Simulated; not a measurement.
## 1T-PtSeTe monolayer in a perpendicular field

Wanted: the out-of-plane response of the 1T-PtSeTe monolayer. A positive field points along +c.

Main program and level: unnamed code; plane-wave DFT, PBE-D3(BJ), built-in PAW, in the first sound run; inputs show where later runs differ.

## Step 1: Starting point

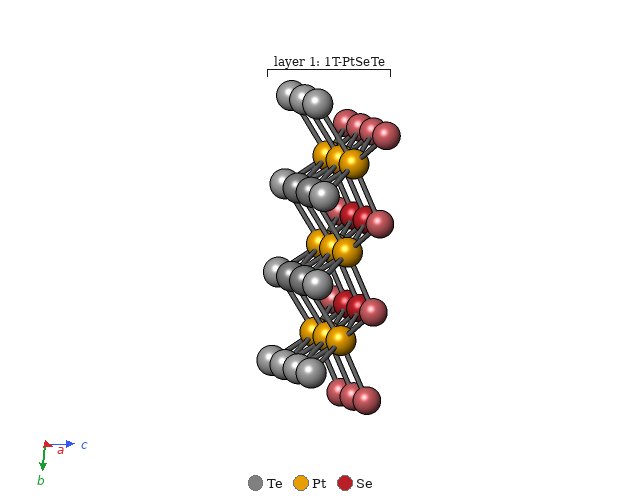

The cell as given, from the side, with the c axis across the page (tellurium grey, platinum orange, selenium red). 2×2×1 cells are drawn. Some periodic images of atoms are drawn too.

The cell holds 3 atoms: 1 Te, 1 Pt and 1 Se. Its edges and angles: a = 3.885 Å, b = 3.885 Å, c = 20.332 Å, α = 90.0°, β = 90.0°, γ = 120.0°. Vacuum lies along c.

## Step 2: Relaxation

The starting cell is a guess, so the in-plane lattice and the atoms are relaxed first, with the slab cut off from its images along the normal. The program lengthens the vector along the normal by itself, so c and the volume that it reports differ from the typed ones.

Input file input.yaml:

```yaml
crystal:
  lattice:
    - [3.885, 0.0, 0.0]
    - [-1.9425, 3.3645086937, 0.0]
    - [0.0, 0.0, 20.3323254811]
  atoms:
    - { symbol: Te, position: [0.6666666667, 0.3333333333, 0.4426448912] }
    - { symbol: Pt, position: [0.0, 0.0, 0.5096184016] }
    - { symbol: Se, position: [0.3333333333, 0.6666666667, 0.5573551088] }
  periodic: [true, true, false]
kpoints:
  mp_grid: { grid: [12, 12, 1] }
hamiltonian:
  xc: pbe
  dispersion: d3bj
scf:
  occupations: { method: fermi_dirac, width: 0.05 }
  convergence: { dr2_threshold: 1.0e-09 }
relax:
  f_tol: 0.004
  max_steps: 90
  cell: {}
output:
  write_potential: true
  write_density: true
  volumetric_format: npy
```

Launch:

```bash
$ dft run input.yaml --threads 2 --pin off --max-ram 3072MiB --backend cpu --events-out ev --progress --plain --runs-dir out
```

Numbers of over 12 decimals in the logs are rounded to 6 here.

What it wrote:

```text
Warning: crystal.periodic: the lattice vector that does not repeat stood 0.000° off the slab's normal, 20.332 Å along it as the deck builds it. The run solves the slab on a vector along the normal, 28.465 Å long, with every atom where it was (on the deck's vector they left 18.00 Å outside them, and the widest stretch free of ions among them is 1.36 Å). A fractional position that the run reports is one of the run's ce [...]
Warning: relax.cell: scf.convergence.dr2_threshold = 1e-9 eV is looser than the 1.97256488699e-10 eV advised for a relaxation that steers and ends on the stress (1e-10 eV for each atom of the cell: 3, times the square of relax.cell.stress_2d_tol = 0.05 N/m over 12.3 Å (the atoms' height at the walk's start and 5 Å past either face), 4.054e-2 GPa, over a crystal's default 0.05). What an SCF threshold leaves in a stress goes as its square root, and in the free energy as the threshold itself, and one threshold admits the most on a small cell: [figures from the program's tests cut] Set scf.convergence.dr2_threshold to 1.97256488699e-10 eV or tighter. [rest of the remark cut]
crystal.periodic: the lattice vector that does not repeat stood 0.000° off the slab's normal, 20.332 Å along it as the deck builds it. The run solves the slab on a vector along the normal, 28.465 Å long, with every atom where it was (on the deck's vector they left 18.00 Å outside them, and the widest stretch free of ions among them is 1.36 Å). A fractional position that the run reports is one of the run's cell, which [...]
Engine: dft, aarch64-unknown-linux-gnu
Pseudopotentials: kind: paw
Pseudopotential: Te, paw, valence charge 16, recommended cutoff 420 eV (normal), Te.paw
Pseudopotential: Pt, paw, valence charge 18, recommended cutoff 420 eV (normal), Pt.paw
Pseudopotential: Se, paw, valence charge 16, recommended cutoff 420 eV (normal), Se.paw
Functional definition: PBE
  parameter kappa = 0.804
  parameter beta = 0.066725
  exchange = pbe_x(kappa = kappa, mu = beta*pi^2/3)
  correlation = pbe_c(beta = beta)
Crystal: 3 atoms, lattice volume = 372.065 Å³
Basis set: ecut = 420 eV, 7367 PW (Γ), exchange–correlation on 54×54×384 points (8 copies of the dense FFT grid, shifted against one another)
Bands: 30, of which v1, the nominal top of the filled ones, is band 25 counted from 1 (24 counted from 0)
Symmetry: 6 space group operations
Space group: P3m1 (ITA 156), of the structure as read, at distance tolerance 7.2e-5 Å
k-points: 19 of 144 (time reversal used)
Non-local potential: Te, projectors of the file, l = 0: 2, l = 1: 2, l = 2: 2, l = 3: 2
Non-local potential: Pt, projectors of the file, l = 0: 3, l = 1: 2, l = 2: 2, l = 3: 1
Non-local potential: Se, projectors of the file, l = 0: 2, l = 1: 2, l = 2: 3, l = 3: 1
PAW form: soft (Blöchl's): semilocal exchange-correlation on the pseudo side does not see the compensation charge
PAW one-centre angular grid: Te, 590 points (default); XC on 64 Gauss nodes
PAW one-centre angular grid: Pt, 590 points (default); XC on 64 Gauss nodes
PAW one-centre angular grid: Se, 590 points (default); XC on 64 Gauss nodes
Initial density: superposition of atomic densities (neutral atoms: chi_scale 0, normalization atom), corrected by the library's trained network
Initial wavefunctions: pseudopotential atomic-orbital guess
Functional: x = pbe(κ = 0.804, μ = 0.219515), c = pbe(β = 0.066725)
SCF iter   1: F=—  HF=-24973.558318 eV  |F-HF|=—  |Δ(HF+E_count)|=         —  Δρ=1.63e-3  dr2=2.18e-2  ethr=1.77e-3  ⟨swp⟩=15.1  Hψ=4083  notcnv=0
preconditioner: auto → Resta (q_TF=auto, 1.953 Å⁻¹)  ε∞=1.9  [insulator: Δε(μ)=0.639 eV  Ē_g=9.271 eV  σ=0.050 eV  W_gap=1.00  n_scr=46 (ndim 8)  ℏωp=9.0 eV  f_vac=0.784  D(μ)=0.01/eV (n_scr^D=0)  ε∞_Penn≈1.9  vacuum switching on, ρ_ref=6.2e-3 e/Å³]
SCF iter   2: F=—  HF=-24973.551849 eV  |F-HF|=—  |Δ(HF+E_count)|=   6.47e-3  Δρ=1.07e-3  dr2=2.79e-2  ethr=4.36e-5  ⟨swp⟩=4.2  Hψ=1517  notcnv=0  defer=2
SCF iter   3: F=—  HF=-24973.550386 eV  |F-HF|=—  |Δ(HF+E_count)|=   1.46e-3  Δρ=6.63e-4  dr2=1.12e-2  ethr=4.36e-5  ⟨swp⟩=3.5  Hψ=1088  notcnv=0  defer=2
SCF iter   4: F=—  HF=-24973.549609 eV  |F-HF|=—  |Δ(HF+E_count)|=   7.78e-4  Δρ=3.12e-4  dr2=1.86e-3  ethr=2.25e-5  ⟨swp⟩=2.4  Hψ=785  notcnv=0  defer=2
SCF iter   5: F=—  HF=-24973.549544 eV  |F-HF|=—  |Δ(HF+E_count)|=   6.49e-5  Δρ=8.98e-5  dr2=7.57e-5  ethr=3.73e-6  ⟨swp⟩=3.1  Hψ=925  notcnv=0  defer=2
SCF iter   6: F=—  HF=-24973.549555 eV  |F-HF|=—  |Δ(HF+E_count)|=   1.09e-5  Δρ=3.40e-5  dr2=3.96e-6  ethr=1.51e-7  ⟨swp⟩=3.3  Hψ=1032  notcnv=0  defer=2
SCF iter   7: F=—  HF=-24973.549680 eV  |F-HF|=—  |Δ(HF+E_count)|=   1.25e-4  Δρ=1.46e-5  dr2=6.15e-7  ethr=7.92e-9  ⟨swp⟩=3.3  Hψ=1127  notcnv=0  defer=2
SCF iter   8: F=—  HF=-24973.549681 eV  |F-HF|=—  |Δ(HF+E_count)|=   6.72e-7  Δρ=4.40e-6  dr2=1.04e-7  ethr=1.23e-9  ⟨swp⟩=3.2  Hψ=1140  notcnv=0  defer=2
SCF iter   9: F=—  HF=-24973.549681 eV  |F-HF|=—  |Δ(HF+E_count)|=   8.54e-8  Δρ=1.02e-6  dr2=8.48e-9  ethr=2.07e-10  ⟨swp⟩=2.8  Hψ=897  notcnv=0  defer=2
SCF iter  10: F=-24973.549681 eV  HF=-24973.549681 eV  |F-HF|=1.98e-9  |Δ(HF+E_count)|=   7.91e-9  Δρ=2.89e-7  dr2=5.63e-10  ethr=2.00e-12  ⟨swp⟩=10.9  Hψ=4799  notcnv=0
SCF 1 converged in 10 iterations: F = -24973.549681 eV  dr2 = 5.63e-10
  greatest PAW one-centre occupation: 1.000 electrons in one spin orbital (limit 2), on the Pt atom at site 1 (counted from 0), in its partial waves of l = 0
relax step   1: F+E_penalty+E_count = -24973.54968075 eV  Δ(F+E_penalty+E_count) = +0.000e0 eV  max|allowed force component| = 3.120e0 eV/Å  Δτ_max = 0.0000 Å  P = +5.493 N/m  Ω = 372.065 Å³  fix = [c, alpha, beta]  reactions: c +0.000 N/m  (10 SCF iters, accepted)
Crystal: 3 atoms, lattice volume = 374.898 Å³
Basis set: ecut = 420 eV, 7427 PW (Γ), exchange–correlation on 54×54×384 points (8 copies of the dense FFT grid, shifted against one another)
Initial density: handed on by an earlier stage of this run
Initial wavefunctions: those handed on with the density
iter 1 solved again at ethr=1.29e-4 eV; its pass at ethr=3.10e-3 eV (dr2=6.43e-2 eV) is discarded
SCF iter   1: F=—  HF=-24974.054925 eV  |F-HF|=—  |Δ(HF+E_count)|=         —  Δρ=6.74e-3  dr2=6.55e-2  ethr=1.29e-4  ⟨swp⟩=2.3  Hψ=3912  notcnv=0
preconditioner: auto → Resta (q_TF=auto, 1.950 Å⁻¹)  ε∞=2.1  [insulator: Δε(μ)=1.041 eV  Ē_g=8.761 eV  σ=0.050 eV  W_gap=1.00  n_scr=46 (ndim 8)  ℏωp=9.0 eV  f_vac=0.773  D(μ)=0.00/eV (n_scr^D=0)  ε∞_Penn≈2.1  vacuum switching on, ρ_ref=5.6e-3 e/Å³]
[...]
Basis set: ecut = 420 eV, 7235 PW (Γ), exchange–correlation on 54×54×384 points (8 copies of the dense FFT grid, shifted against one another)
iter 1 solved again at ethr=8.92e-6 eV; its pass at ethr=3.10e-3 eV (dr2=4.46e-3 eV) is discarded
SCF iter   1: F=—  HF=-24974.061741 eV  |F-HF|=—  |Δ(HF+E_count)|=         —  Δρ=1.48e-3  dr2=4.61e-3  ethr=8.92e-6  ⟨swp⟩=3.2  Hψ=4130  notcnv=0
preconditioner: auto → Resta (q_TF=auto, 1.957 Å⁻¹)  ε∞=2.1  [insulator: Δε(μ)=1.009 eV  Ē_g=8.738 eV  σ=0.050 eV  W_gap=1.00  n_scr=46 (ndim 8)  ℏωp=9.1 eV  f_vac=0.771  D(μ)=0.00/eV (n_scr^D=0)  ε∞_Penn≈2.1  vacuum switching on, ρ_ref=5.5e-3 e/Å³]
SCF iter   2: F=—  HF=-24974.061374 eV  |F-HF|=—  |Δ(HF+E_count)|=   3.67e-4  Δρ=8.00e-4  dr2=3.23e-3  ethr=8.92e-6  ⟨swp⟩=2.9  Hψ=901  notcnv=0
SCF iter   3: F=—  HF=-24974.061296 eV  |F-HF|=—  |Δ(HF+E_count)|=   7.84e-5  Δρ=5.35e-4  dr2=3.48e-3  ethr=6.46e-6  ⟨swp⟩=2.5  Hψ=824  notcnv=0
SCF iter   4: F=—  HF=-24974.061118 eV  |F-HF|=—  |Δ(HF+E_count)|=   1.78e-4  Δρ=3.01e-4  dr2=9.60e-4  ethr=6.46e-6  ⟨swp⟩=2.4  Hψ=735  notcnv=0
SCF iter   5: F=—  HF=-24974.061032 eV  |F-HF|=—  |Δ(HF+E_count)|=   8.56e-5  Δρ=1.03e-4  dr2=4.49e-5  ethr=1.92e-6  ⟨swp⟩=2.3  Hψ=799  notcnv=0
SCF iter   6: F=—  HF=-24974.061042 eV  |F-HF|=—  |Δ(HF+E_count)|=   9.71e-6  Δρ=2.25e-5  dr2=3.28e-6  ethr=8.97e-8  ⟨swp⟩=2.3  Hψ=832  notcnv=0
SCF iter   7: F=—  HF=-24974.061149 eV  |F-HF|=—  |Δ(HF+E_count)|=   1.07e-4  Δρ=4.73e-6  dr2=1.43e-7  ethr=6.55e-9  ⟨swp⟩=3.5  Hψ=1105  notcnv=0
SCF iter   8: F=—  HF=-24974.061149 eV  |F-HF|=—  |Δ(HF+E_count)|=   5.72e-8  Δρ=1.68e-6  dr2=1.63e-8  ethr=2.87e-10  ⟨swp⟩=3.8  Hψ=1297  notcnv=0
SCF iter   9: F=—  HF=-24974.061149 eV  |F-HF|=—  |Δ(HF+E_count)|=   1.81e-9  Δρ=5.85e-7  dr2=2.98e-9  ethr=3.26e-11  ⟨swp⟩=3.6  Hψ=1255  notcnv=0
SCF iter  10: F=-24974.061149 eV  HF=-24974.061149 eV  |F-HF|=9.46e-11  |Δ(HF+E_count)|=  3.42e-10  Δρ=1.69e-7  dr2=2.92e-10  ethr=2.00e-12  ⟨swp⟩=11.7  Hψ=4095  notcnv=0
SCF 3 converged in 10 iterations: F = -24974.061149 eV  dr2 = 2.92e-10
relax step   3: F+E_penalty+E_count = -24974.06114904 eV  Δ(F+E_penalty+E_count) = -1.687e-2 eV  max|allowed force component| = 4.957e-2 eV/Å  Δτ_max = 0.0444 Å  P = -0.409 N/m  Ω = 367.427 Å³  energy of the carried Pulay correction = +2.193e-4 eV  fix = [c, alpha, beta]  reactions: c -0.000 N/m  (10 SCF iters, accepted)
[...]
relax step   4: F+E_penalty+E_count = -24974.06229648 eV  Δ(F+E_penalty+E_count) = -1.147e-3 eV  max|allowed force component| = 2.267e-2 eV/Å  Δτ_max = 0.0058 Å  P = -0.071 N/m  Ω = 365.050 Å³  energy of the carried Pulay correction = +3.328e-4 eV  fix = [c, alpha, beta]  reactions: c -0.000 N/m  (8 SCF iters, accepted)
[...]
relax step   5: F+E_penalty+E_count = -24974.06235989 eV  Δ(F+E_penalty+E_count) = -6.342e-5 eV  max|allowed force component| = 3.585e-3 eV/Å  Δτ_max = 0.0010 Å  P = -0.005 N/m  Ω = 364.680 Å³  energy of the carried Pulay correction = +3.505e-4 eV  fix = [c, alpha, beta]  reactions: c -0.000 N/m  (7 SCF iters, accepted)
Initial wavefunctions: pseudopotential atomic-orbital guess (no wavefunctions were taken with the density)
iter 1 solved again at ethr=2.11e-6 eV; its pass at ethr=3.10e-3 eV (dr2=1.05e-3 eV) is discarded
SCF iter   1: F=—  HF=-24974.061927 eV  |F-HF|=—  |Δ(HF+E_count)|=         —  Δρ=1.55e-5  dr2=1.56e-7  ethr=2.11e-6  ⟨swp⟩=5.8  Hψ=5881  notcnv=0
eigensolver tolerance schedule: the retry pair's looser diagonalisation over-reported the residual by 6737.69 of it (diagonalisation noise at an unbounded share of the residual, at the tolerance the schedule requests for it); recorded, not acted on — ethr = c·dr2/N_el stays at c = 1.0e-1
SCF iter   2: F=—  HF=-24974.062037 eV  |F-HF|=—  |Δ(HF+E_count)|=   1.10e-4  Δρ=8.52e-6  dr2=1.25e-7  ethr=3.13e-10  ⟨swp⟩=5.3  Hψ=1881  notcnv=0
SCF iter   3: F=—  HF=-24974.062037 eV  |F-HF|=—  |Δ(HF+E_count)|=   3.75e-8  Δρ=5.49e-6  dr2=2.59e-7  ethr=2.50e-10  ⟨swp⟩=2.8  Hψ=1119  notcnv=0
SCF iter   4: F=—  HF=-24974.062037 eV  |F-HF|=—  |Δ(HF+E_count)|=   1.55e-8  Δρ=2.06e-6  dr2=8.05e-8  ethr=2.50e-10  ⟨swp⟩=2.8  Hψ=847  notcnv=0
SCF iter   5: F=—  HF=-24974.062037 eV  |F-HF|=—  |Δ(HF+E_count)|=   6.44e-9  Δρ=1.05e-6  dr2=3.15e-9  ethr=1.61e-10  ⟨swp⟩=2.1  Hψ=814  notcnv=0
SCF iter   6: F=-24974.062037 eV  HF=-24974.062037 eV  |F-HF|=1.49e-10  |Δ(HF+E_count)|=    0.00e0  Δρ=3.41e-7  dr2=3.57e-10  ethr=2.00e-12  ⟨swp⟩=14.4  Hψ=5029  notcnv=0
SCF 6 converged in 6 iterations: F = -24974.062037 eV  dr2 = 3.57e-10
relax step   6: F+E_penalty+E_count = -24974.06203689 eV  Δ(F+E_penalty+E_count) = +3.230e-4 eV  max|allowed force component| = 3.506e-3 eV/Å  Δτ_max = 0.0000 Å  P = -0.006 N/m  Ω = 364.680 Å³  fix = [c, alpha, beta]  reactions: c -0.000 N/m  stress off target by 6.37e-3 N/m on what of the cell is left free  SCF on the basis re-selected at this cell (its energy is not comparable with the rows above)  (6 SCF iters)
basis re-selected at this cell: Δ(F+E_penalty+E_count) = +3.230e-4 eV, ΔP = -0.001 N/m vs the last step (what re-selecting the basis moved, of the pressure what is left beyond the Pulay correction that the steps carried, after the strain that the cell walked since its last selection, with what the two solves' SCF thresholds leave and, on support functions, any second-order correction that the steps lacked; it is no m [...]
SCF converged after 6 iterations
Free energy (F): -24974.062037 eV
Harris-Foulkes:  -24974.062037 eV  (|F-HF|=1.49e-10)
Internal energy: -24974.062027 eV  (E = F + TS)
E sigma→0 (E₀):  -24974.062032 eV
Entropy (-TS):   -0.000010 eV (-0.003 meV/atom)
Fermi energy:    -4.696813 eV
--- Per-component energies (eV) ---
  E_band       = -1720.036630
  E_kinetic    = 936.346758
  E_local      = -106932.131075  (includes V_loc(G=0)·N_el)
  E_nonlocal   = -706.170065
  E_hartree    = 52969.167910
  E_xc         = -490.116071
  E_vxc        = -504.898832  (∫ρ·V_xc dr)
  E_paw        = -16028.622290  (= ΣΔE_a)
  E_vpaw       = -451.517708  (= ΣTr[D̂ρ^β])
  E_aug_tail   = -0.000594  (compensation charges beyond the density's cutoff)
  E_ewald      = 45278.427764
  E_disp       = -0.964364  (pairwise vdW)
  E_smearing   = -0.000010  (= −TS)
  E_closure    = 0.000000  (closes the sum)
  Σ components = -24974.062037   (vs F -24974.062037, Δ=0.00e0)
--- Forces (eV/Å), atoms counted from 1 ---
  atom   1  Te     0.00000000     0.00000000     0.00094131
  atom   2  Pt     0.00000000    -0.00000000     0.00256384
  atom   3  Se    -0.00000000    -0.00000000    -0.00350624
  max |Σ_I F_I| component: 1.09e-6 eV/Å
--- 2D stress c σ (N/m, compression-positive) ---
       -0.006372      -0.000000       0.000000
       -0.000000      -0.006372      -0.000000
        0.000000      -0.000000      -0.000000
  P = ½ c Tr σ = -0.0064 N/m
--- Band table (eV; the first three rows and the last of 19) ---
  k-point 0: bands = [... 21 lower, -6.9369, -5.8160, -5.1564, -5.1564, -2.4563, -2.4563, -1.3486, -0.3509, ... 1 higher]
  k-point 1: bands = [... 21 lower, -7.0721, -5.7504, -5.3099, -5.1867, -2.9976, -2.5808, -1.1239, -0.1773, ... 1 higher]
  k-point 2: bands = [... 21 lower, -7.4247, -5.7770, -5.3982, -5.3393, -3.8736, -2.7990, -0.6874, 0.1168, ... 1 higher]
  k-point 18: bands = [... 21 lower, -8.1191, -7.5107, -6.6128, -6.4400, -4.1871, -3.4301, -0.2051, 1.5915, ... 1 higher]
  the weakly bound empty levels are not read free of the cell's end (no_gap_told)
--- Relaxed structure (5 steps of the walk, 5 accepted, 1 SCFs on fresh bases) ---
  F+E_penalty+E_count = -24974.06203689 eV   max|allowed force component| = 3.506e-3 eV/Å   (the final SCF, on the basis selected at the relaxed cell)
  cell:  # Å, volume = 364.6797 Å³
    - [3.846250, -2.868060500903065e-18, 0]
    - [-1.923125, 3.330950, 0]
    - [0, 0, 28.464651]
  atoms:
    - { symbol: Te, position: [0.666667, 0.333333, 0.310700] }
    - { symbol: Pt, position: [-1.6902951466818902e-18, 0, 0.360904] }
    - { symbol: Se, position: [0.333333, 0.666667, 0.406718] }
```

It took 2 min on 2 threads of Arm Neoverse N1, shared host; peak memory 0.64 GiB.

Step by step:

```
step  energy less that of the first step (eV)  largest force component (eV/Å)  volume (Å³)
   1                                   0.0000                          3.1195       372.06
   2                                  -0.4946                          0.2891       374.90
   3                                  -0.5115                          0.0496       367.43
   4                                  -0.5126                          0.0227       365.05
   5                                  -0.5127                          0.0036       364.68
  6*                                  -0.5124                          0.0035       364.68
```

Relaxation steps marked * repeat the geometry before them on a plane-wave basis chosen anew for their cell, so energy and pressure can jump there.

Forces are held to the 6 operations that the run works with; a distortion that breaks them can't arise in this run.

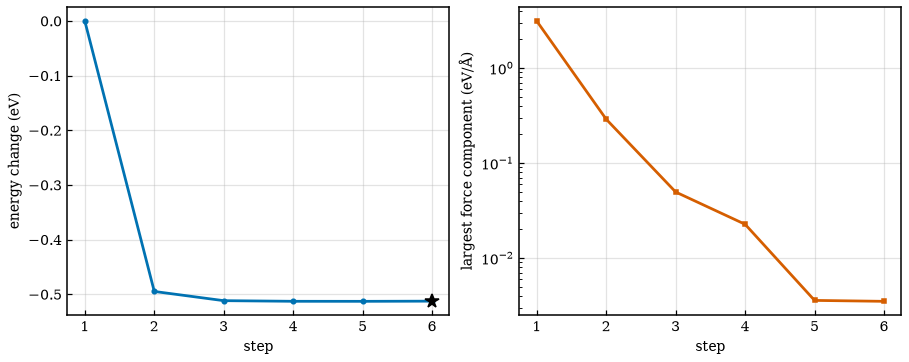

Energy and largest force along the relaxation. Stars mark steps on a basis chosen anew.

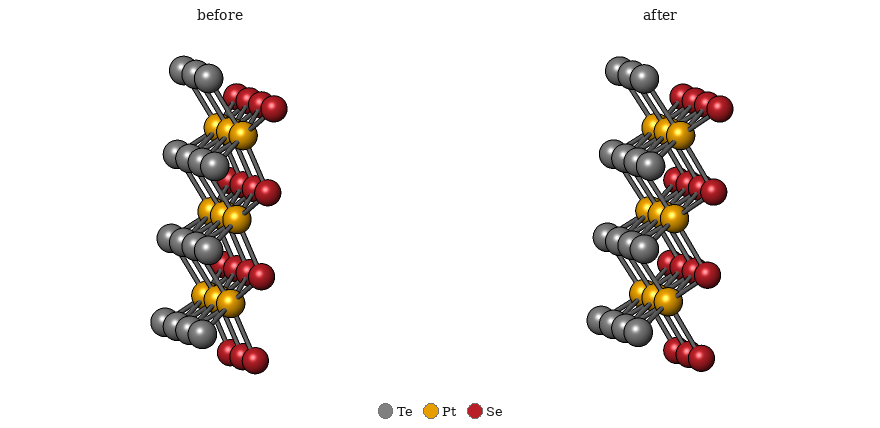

The structure before and after the relaxation, drawn at the same scale.

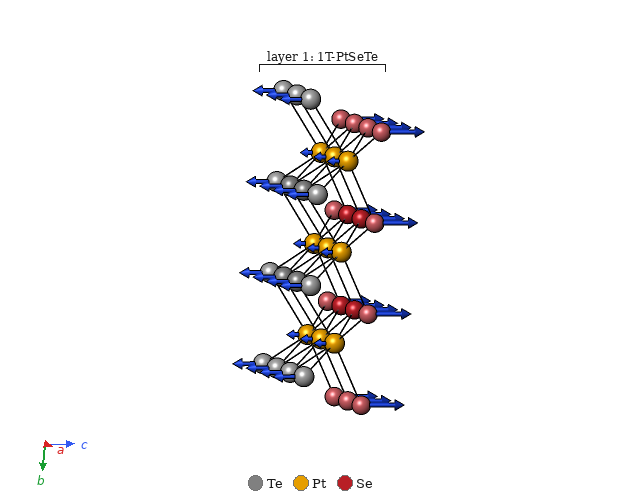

Displacements in the relaxation, exaggerated, measured against the changing cell; the longest in the cell stands for 0.24 Å. 2×2×1 cells are drawn. Some periodic images of atoms are drawn too.

```csv
cell as run,before,after,change
a (Å),3.885,3.846,-1.0 %
b (Å),3.885,3.846,-1.0 %
```

The atoms that moved most (Å, along periodic axes as changes of fractional coordinates times the final cell, across vacuum about the mean position):

```csv
atom,dx,dy,dz,length
Se3,0.000,0.000,0.245,0.245
Te1,0.000,0.000,-0.156,0.156
Pt2,0.000,0.000,-0.089,0.089
```

Final coordinates:

```xyz
3
Lattice="3.8463 0.0000 0.0000 -1.9231 3.3310 0.0000 0.0000 0.0000 28.4647" Properties=species:S:1:pos:R:3
Te    1.9231    1.1103    8.8440
Pt    0.0000    0.0000   10.2730
Se    0.0000    2.2206   11.5771
```

The lattice constant a goes from 3.885 to 3.846 Å.

(Continued in part 2 of 3.)

[Logs are printed without paths, hosts, clocks, repeated set-up lines and the standing remarks that a program may print on its own settings, such as how far it seeks lower states.]

[Hosts, paths, dates, database ids (printed as entryN), source tags and the programs' standing remarks are cut or masked in the printed files.]

[Maps of the electrostatic potential energy from the program leave out the sawtooth potential of an applied field or a dipole correction, so their vacuum need not be flat; planar profiles and work functions include it.]
